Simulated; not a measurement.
**Lead, beta-Sn type under RPBE: structure, energy and stiffness**

What does RPBE give for lead in the beta-Sn type structure? We relax it, solve it on a dense k-mesh, then scale the cell to 7 volumes from 88 to 112 % of the relaxed one and try a fit of the equation of state. Spin polarisation is left out. The k-meshes are 11×11×7 for the relaxation; 19×19×15 for the dense run; 13×13×10 for the volumes.

Program: an electronic-structure code. Level of theory: DFT RPBE, plane waves (420 eV) with PAW, scalar-relativistic; PBE-made PAW files. These are calculated values, not measurements.

## 1. Starting point

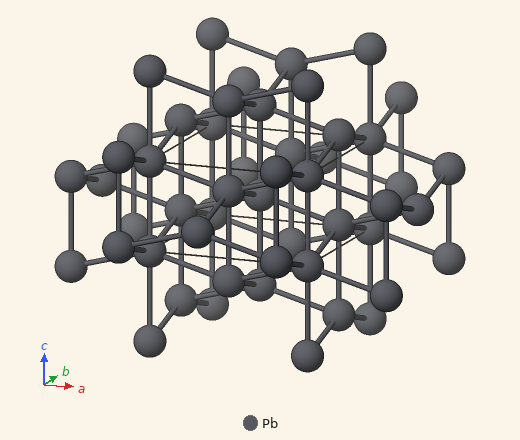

Start, viewed slightly off an axis; lead dark grey. The conventional cell is drawn; the run uses a primitive one. Any atoms on the faces are drawn again on the opposite ones, and bonded neighbours outside are added.

As a file:

```cif
data_structure
_symmetry_space_group_name_H-M 'I4_1/amd:1'
_symmetry_Int_Tables_number 141
_cell_length_a 6.1562
_cell_length_b 6.1562
_cell_length_c 3.3613
_cell_angle_alpha 90.000
_cell_angle_beta 90.000
_cell_angle_gamma 90.000
_cell_volume 127.39
loop_
_atom_site_label
_atom_site_type_symbol
_atom_site_symmetry_multiplicity
_atom_site_Wyckoff_symbol
_atom_site_fract_x
_atom_site_fract_y
_atom_site_fract_z
_atom_site_occupancy
Pb1 Pb 4 a 0.00000 0.00000 0.00000 1
```

## 2. Relaxation of the cell

input.yaml reads:

```yaml
crystal:
  lattice:
    - [-3.078113441, 3.078113441, 1.6806499388]
    - [3.078113441, -3.078113441, 1.6806499388]
    - [3.078113441, 3.078113441, -1.6806499388]
  atoms:
    - { symbol: Pb, position: [0.0, 0.0, 0.0] }
    - { symbol: Pb, position: [0.75, 0.25, 0.5] }
hamiltonian:
  xc: rpbe
  pseudopotentials:
    kind: paw
    paw:
      Pb: "pseudopotentials/Pb.paw"
basis:
  ecutwfc: 420
  fft_grid_basis: typed
kpoints:
  mp_grid: { grid: [11, 11, 7], shift: [0, 0, 0] }
magnetization:
  spin_polarized: false
scf:
  occupations: { method: fermi_dirac, width: 0.1 }
relax:
  max_steps: 60
  f_tol: 0.01
  cell: {}
```

On the command line:

```
> dft run input.yaml --threads 2 --pin off --max-ram 5120MiB --backend cpu --events-out ev --progress --plain --runs-dir out
```

Output, cut to the lines that bear on the results:

```text
Warning: crystal.symmetry: narrowed to the stabiliser of the k-point mesh — unitary ops 16 → 4; excluded 12 operations that carry a point of the 11×11×7 mesh (shift [0, 0, 0]) off the mesh (the run samples exactly the mesh kpoints.mp_grid names, as under crystal.symmetry.detect: false, [...]
Warning: RAYON_NUM_THREADS=2 ignored (pool sized by the plan → 2); use --threads N
[...]
Pseudopotentials: kind: paw
Pseudopotential: Pb, paw, valence charge 14, recommended cutoff 420 eV (normal), <dir>
Functional definition: RPBE
[...]
Crystal: 2 atoms, lattice volume = 63.695 Å³
Basis set: ecut = 420 eV, 1269 PW (Γ), exchange–correlation on 64×64×64 points (8 copies of the dense FFT grid, shifted against one another)
Bands: 18, of which v1, the nominal top of the filled ones, is band 14 counted from 1 (13 counted from 0)
Symmetry: 4 space group operations
k-points: 234 of 847
[...]
SCF iter   1: F=—  HF=-23843.023491 eV  |F-HF|=—  |Δ(HF+E_count)|=         —  Δρ=2.42e-3  dr2=2.69e-3  ethr=1.77e-3  ⟨swp⟩=6.0  Hψ=20678  notcnv=0
[...]
relax step   1: F+E_penalty+E_count = -23843.02091748 eV  Δ(F+E_penalty+E_count) = +0.000e0 eV  max|allowed force component| = 4.779e-3 eV/Å  Δτ_max = 0.0000 Å  P = +3.385 GPa  Ω = 63.695 Å³  (6 SCF iters, dr2 threshold 1.00e-7 eV, accepted)
[...]
relax step   8: F+E_penalty+E_count = -23843.14209183 eV  Δ(F+E_penalty+E_count) = -1.673e-2 eV  max|allowed force component| = 4.258e-3 eV/Å  Δτ_max = 0.0032 Å  P = +0.420 GPa  Ω = 68.765 Å³  energy of the carried Pulay correction = -5.882e-4 eV  (5 SCF iters, dr2 threshold 2.00e-7 eV, accepted)
[...]
relax step  29: F+E_penalty+E_count = -23843.24331876 eV  Δ(F+E_penalty+E_count) = -1.297e-4 eV  max|allowed force component| = 3.019e-3 eV/Å  Δτ_max = 0.0015 Å  P = +0.012 GPa  Ω = 68.682 Å³  energy of the carried Pulay correction = +1.365e-5 eV  (8 SCF iters, accepted)
[...]
relax step  30: F+E_penalty+E_count = -23843.24334825 eV  Δ(F+E_penalty+E_count) = -2.949e-5 eV  max|allowed force component| = 3.010e-3 eV/Å  Δτ_max = 0.0000 Å  P = +0.008 GPa  Ω = 68.682 Å³  stress off target by 2.20e-2 GPa  SCF on the basis re-selected at this cell (its energy is not [...]
SCF converged after 4 iterations
Free energy (F): -23843.243348 eV
[...]
E sigma→0 (E₀):  -23843.223960 eV
Entropy (-TS):   -0.038776 eV (-19.388 meV/atom)
Fermi energy:    9.309047 eV
[...]
--- Forces (eV/Å), atoms counted from 1 ---
  atom   1  Pb    -0.00300987     0.00300987     0.00000000
  atom   2  Pb     0.00300987    -0.00300987    -0.00000000
[...]
--- Stress (GPa, compression-positive) ---
        0.016371      -0.005448       0.013021
       -0.005448       0.016371       0.013021
        0.013021       0.013021      -0.008500
  P = ⅓ Tr σ = 0.0081 GPa (0.081 kbar)
--- Relaxed structure (28 steps of the walk, 23 accepted, 2 SCFs on fresh bases) ---
  F+E_penalty+E_count = -23843.24334825 eV   max|allowed force component| = 3.010e-3 eV/Å   (the final SCF, on the basis selected at the relaxed cell)
  cell:  # Å, volume = 68.6819 Å³
    - [-4.121967788755441, 3.817573030751641, 1.7246470962229878]
    - [3.817573030751641, -4.121967788755441, 1.7246470962229878]
    - [2.7093329915452498, 2.7093329915452498, -2.282146653001861]
  atoms:
    - { symbol: Pb, position: [-0.010509450955238881, 0.010509450955238881, 0.0] }
    - { symbol: Pb, position: [0.7605094509552387, 0.23949054904476091, 0.49999999999999994] }
```

Wall time 3.6 min (2 threads of Intel Xeon Platinum 8488C (Sapphire Rapids), shared host); peak memory 0.63 GiB.

Relaxation path:

| step | energy change (meV/atom) | largest force (eV/Å) | pressure (GPa) | volume (Å³/atom) | accepted |
| --- | --- | --- | --- | --- | --- |
| 1 | 0.00 | 0.0048 | 3.39 | 31.848 | yes |
| 2 | -28.09 | 0.0043 | -0.21 | 34.931 | yes |
| 3 | -28.41 | 0.0055 | -0.04 | 34.742 | yes |
| 4 | -29.09 | 0.0014 | 0.02 | 34.677 | yes |
| 5 | -31.17 | 0.0100 | 0.27 | 34.565 | yes |
| 6 | -39.18 | 0.0140 | 0.29 | 34.686 | yes |
| 7 | -52.22 | 0.0039 | 0.09 | 34.723 | yes |
| 8 | -60.59 | 0.0043 | 0.42 | 34.382 | yes |
| 9 | -69.90 | 0.0012 | 0.32 | 34.627 | yes |
| 10 | -79.68 | 0.0248 | -0.09 | 34.957 | yes |
| 11 | -86.20 | 0.1228 | 0.32 | 34.535 | yes |
| 12 | -66.83 | 0.2689 | -0.78 | 34.337 | no |
| 13 | -91.66 | 0.0369 | -0.09 | 34.637 | yes |
| 14 | -93.76 | 0.0077 | -0.07 | 34.477 | yes |
| 15 | -93.38 | 0.0035 | 0.09 | 34.275 | no |
| 16 | -94.11 | 0.0002 | 0.00 | 34.393 | yes |
| 17 | -94.14 | 0.0011 | 0.00 | 34.366 | yes |
| 18 | -103.42 | 0.0009 | 0.53 | 34.366 | yes |
| 19 | -107.41 | 0.0347 | -0.10 | 34.908 | yes |
| 20 | -107.71 | 0.0968 | 0.28 | 34.827 | yes |
| 21 | -110.78 | 0.0072 | -0.02 | 34.660 | yes |
| 22 | -110.89 | 0.0030 | -0.01 | 34.592 | yes |
| 23 | -110.96 | 0.0019 | 0.01 | 34.505 | yes |
| 24 | -111.03 | 0.0048 | 0.02 | 34.413 | yes |
| 25 | -109.88 | 0.0244 | 0.16 | 33.908 | no |
| 26 | -110.34 | 0.0236 | -0.22 | 34.629 | no |
| 27 | -111.14 | 0.0009 | 0.00 | 34.387 | yes |
| 28 | -111.00 | 0.0004 | -0.03 | 34.248 | no |
| 29 | -111.20 | 0.0030 | 0.01 | 34.341 | yes |
| 30 | -111.22 | 0.0030 | 0.01 | 34.341 | yes |

Steps that repeat a cell are solved on a basis chosen anew, so their changes of energy are no gain of the relaxation.

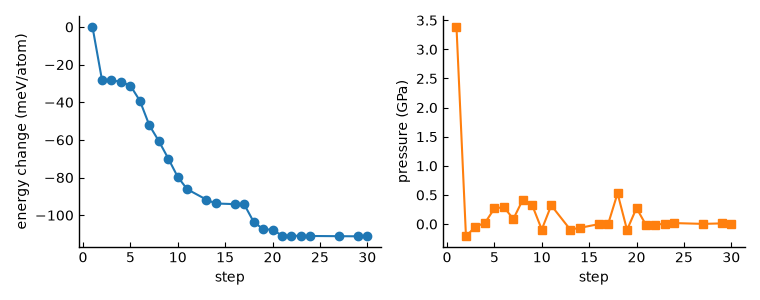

Energy and pressure over the accepted steps.

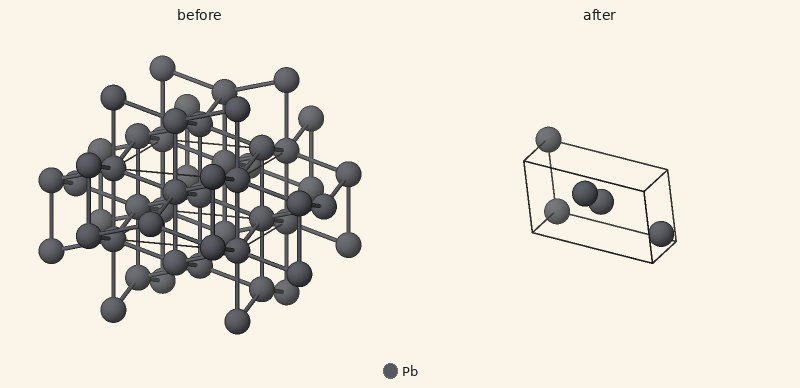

Before and after, at one scale. The cells drawn are those of the first picture.

The cell of the run, before and after:

|  | before | after | change |
| --- | --- | --- | --- |
| a (Å) | 4.666 | 5.877 | +25.9 % |
| b (Å) | 4.666 | 5.877 | +25.9 % |
| c (Å) | 4.666 | 4.460 | -4.4 % |
| α (°) | 97.45 | 100.47 | +3.1 % |
| β (°) | 97.45 | 100.47 | +3.1 % |
| γ (°) | 137.78 | 145.60 | +5.7 % |
| volume (Å³/atom) | 31.848 | 34.341 | +7.8 % |
| shortest distance (Å) | 3.191 | 3.403 | +6.7 % |
| space group (spins left aside) | I4_1/amd | C2/c | changed |

## 3. The energy on a finer k-mesh

input.yaml reads:

```yaml
crystal:
  lattice:
    - [-4.1219677888, 3.8175730308, 1.7246470962]
    - [3.8175730308, -4.1219677888, 1.7246470962]
    - [2.7093329915, 2.7093329915, -2.282146653]
  atoms:
    - { symbol: Pb, position: [0.989490549, 0.010509451, 0.0] }
    - { symbol: Pb, position: [0.760509451, 0.239490549, 0.5] }
hamiltonian:
  xc: rpbe
  pseudopotentials:
    kind: paw
    paw:
      Pb: "pseudopotentials/Pb.paw"
basis:
  ecutwfc: 420
  fft_grid_basis: typed
kpoints:
  mp_grid: { grid: [19, 19, 15], shift: [0, 0, 0] }
magnetization:
  spin_polarized: false
scf:
  occupations: { method: fermi_dirac, width: 0.1 }
```

On the command line:

```
> dft run input.yaml --threads 2 --pin off --max-ram 5120MiB --backend cpu --events-out ev --progress --plain --runs-dir out
```

Output, cut to the lines that bear on the results:

```text
Warning: RAYON_NUM_THREADS=2 ignored (pool sized by the plan → 2); use --threads N
[...]
[... 3 set-up lines as earlier in the session ...]
[...]
Crystal: 2 atoms, lattice volume = 68.682 Å³
Basis set: ecut = 420 eV, 1325 PW (Γ)
Bands: 18, of which v1, the nominal top of the filled ones, is band 14 counted from 1 (13 counted from 0)
[... 1 set-up line as earlier in the session ...]
Space group: C2/c (ITA 15), of the structure as read, at distance tolerance 4.1e-5 Å
k-points: 1430 of 5415
[...]
SCF iter   1: F=—  HF=-23843.242836 eV  |F-HF|=—  |Δ(HF+E_count)|=         —  Δρ=2.08e-3  dr2=2.55e-3  ethr=1.77e-3  ⟨swp⟩=6.0  Hψ=122461  notcnv=0
[...]
SCF iter   6: F=-23843.240411 eV  HF=-23843.240411 eV  |F-HF|=3.90e-9  |Δ(HF+E_count)|=   6.93e-8  Δρ=4.16e-6  dr2=1.28e-8  ethr=2.83e-10  ⟨swp⟩=1.0  Hψ=63637  notcnv=0
[...]
SCF converged after 6 iterations
Free energy (F): -23843.240411 eV
[...]
E sigma→0 (E₀):  -23843.220285 eV
Entropy (-TS):   -0.040254 eV (-20.127 meV/atom)
Fermi energy:    9.318051 eV
[...]
```

Wall time 43 s (2 threads of Intel Xeon Platinum 8488C (Sapphire Rapids), shared host); peak memory 1.5 GiB.

## 4. The cell scaled to 88 % of its volume

input.yaml reads:

```yaml
crystal:
  lattice:
    - [-3.9500156626, 3.6583190451, 1.6527016687]
    - [3.6583190451, -3.9500156626, 1.6527016687]
    - [2.596310379, 2.596310379, -2.186944558]
  atoms:
    - { symbol: Pb, position: [0.989490549, 0.010509451, 0.0] }
    - { symbol: Pb, position: [0.760509451, 0.239490549, 0.5] }
hamiltonian:
  xc: rpbe
  pseudopotentials:
    kind: paw
    paw:
      Pb: "pseudopotentials/Pb.paw"
basis:
  ecutwfc: 420
  fft_grid_basis: typed
kpoints:
  mp_grid: { grid: [13, 13, 10], shift: [0, 0, 0] }
magnetization:
  spin_polarized: false
scf:
  occupations: { method: fermi_dirac, width: 0.1 }
  lower_state_search: "off"
output:
  stress: true
```

On the command line:

```
> dft run input.yaml --threads 2 --pin off --max-ram 5120MiB --backend cpu --events-out ev --progress --plain --runs-dir out
```

Output, cut to the lines that bear on the results:

```text
Warning: RAYON_NUM_THREADS=2 ignored (pool sized by the plan → 2); use --threads N
[...]
[... 3 set-up lines as earlier in the session ...]
[...]
Crystal: 2 atoms, lattice volume = 60.440 Å³
Basis set: ecut = 420 eV, 1203 PW (Γ)
Bands: 18, of which v1, the nominal top of the filled ones, is band 14 counted from 1 (13 counted from 0)
[... 1 set-up line as earlier in the session ...]
Space group: C2/c (ITA 15), of the structure as read, at distance tolerance 3.9e-5 Å
k-points: 462 of 1690
[...]
SCF iter   1: F=—  HF=-23843.113004 eV  |F-HF|=—  |Δ(HF+E_count)|=         —  Δρ=2.28e-3  dr2=2.53e-3  ethr=1.77e-3  ⟨swp⟩=6.0  Hψ=40537  notcnv=0
[...]
SCF iter   6: F=-23843.110587 eV  HF=-23843.110587 eV  |F-HF|=4.00e-9  |Δ(HF+E_count)|=   8.17e-8  Δρ=4.38e-6  dr2=2.20e-8  ethr=3.57e-10  ⟨swp⟩=4.3  Hψ=25411  notcnv=0
[...]
SCF converged after 6 iterations
Free energy (F): -23843.110587 eV
[...]
E sigma→0 (E₀):  -23843.092401 eV
Entropy (-TS):   -0.036373 eV (-18.187 meV/atom)
Fermi energy:    11.104678 eV
[...]
--- Stress (GPa, compression-positive) ---
        5.593265      -0.322697       0.037537
       -0.322697       5.593265       0.037537
        0.037537       0.037537       5.901064
  P = ⅓ Tr σ = 5.6959 GPa (56.959 kbar)
```

Wall time 12 s (2 threads of Intel Xeon Platinum 8488C (Sapphire Rapids), shared host); peak memory 0.74 GiB.

## 5. The cell scaled to 92 % of its volume

input.yaml, as its differences from that of step 4:

```diff
@@ -2,5 +2,5 @@
   lattice:
-    - [-3.9500156626, 3.6583190451, 1.6527016687]
-    - [3.6583190451, -3.9500156626, 1.6527016687]
-    - [2.596310379, 2.596310379, -2.186944558]
+    - [-4.0089798134, 3.712928873, 1.677372495]
+    - [3.712928873, -4.0089798134, 1.677372495]
+    - [2.6350669941, 2.6350669941, -2.2195903345]
   atoms:
```

On the command line:

```
> dft run input.yaml --threads 2 --pin off --max-ram 5120MiB --backend cpu --events-out ev --progress --plain --runs-dir out
```

Output, cut to the lines that bear on the results:

```text
Warning: RAYON_NUM_THREADS=2 ignored (pool sized by the plan → 2); use --threads N
[...]
[... 3 set-up lines as earlier in the session ...]
[...]
Crystal: 2 atoms, lattice volume = 63.187 Å³
Basis set: ecut = 420 eV, 1237 PW (Γ)
Bands: 18, of which v1, the nominal top of the filled ones, is band 14 counted from 1 (13 counted from 0)
[... 1 set-up line as earlier in the session ...]
Space group: C2/c (ITA 15), of the structure as read, at distance tolerance 4.0e-5 Å
k-points: 462 of 1690
[...]
SCF iter   1: F=—  HF=-23843.189679 eV  |F-HF|=—  |Δ(HF+E_count)|=         —  Δρ=2.15e-3  dr2=2.39e-3  ethr=1.77e-3  ⟨swp⟩=6.0  Hψ=40096  notcnv=0
[...]
SCF iter   6: F=-23843.187180 eV  HF=-23843.187180 eV  |F-HF|=3.56e-9  |Δ(HF+E_count)|=   7.82e-8  Δρ=4.34e-6  dr2=1.22e-8  ethr=3.33e-10  ⟨swp⟩=2.9  Hψ=29933  notcnv=0
[...]
SCF converged after 6 iterations
Free energy (F): -23843.187180 eV
[...]
E sigma→0 (E₀):  -23843.168247 eV
Entropy (-TS):   -0.037864 eV (-18.932 meV/atom)
Fermi energy:    10.452510 eV
[...]
--- Stress (GPa, compression-positive) ---
        3.218620      -0.205741      -0.024155
       -0.205741       3.218620      -0.024155
       -0.024155      -0.024155       3.556095
  P = ⅓ Tr σ = 3.3311 GPa (33.311 kbar)
```

Wall time 14 s (2 threads of Intel Xeon Platinum 8488C (Sapphire Rapids), shared host); peak memory 0.75 GiB.

(Part 1 of 2 ends here.)
